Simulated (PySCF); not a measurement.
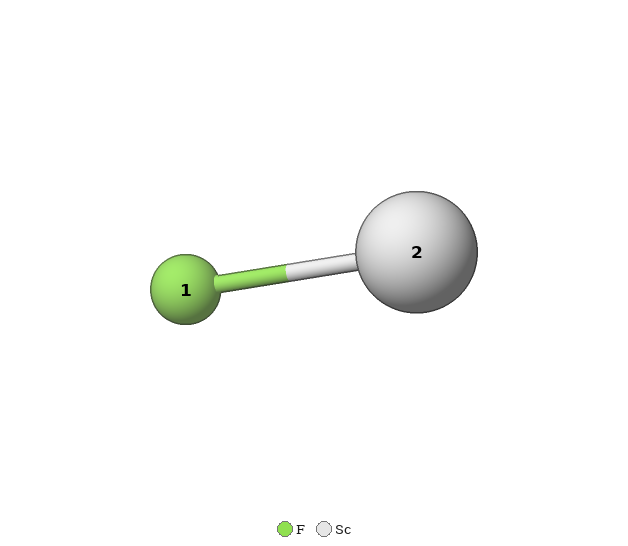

The atoms are numbered. The species is neutral and a spin singlet. Computed geometry: PBE0-D3(BJ)/def2-SVP optimisation. No frequency run is at hand to confirm it as a minimum.

List the bonds and their lengths.

```csv
bond,length (Å)
F1–Sc2,1.766
```

The PBE0-D3(BJ)/def2-SVP geometry optimisation behind this (2 atoms in its input) needed 3.8 s on one thread (processor not recorded).
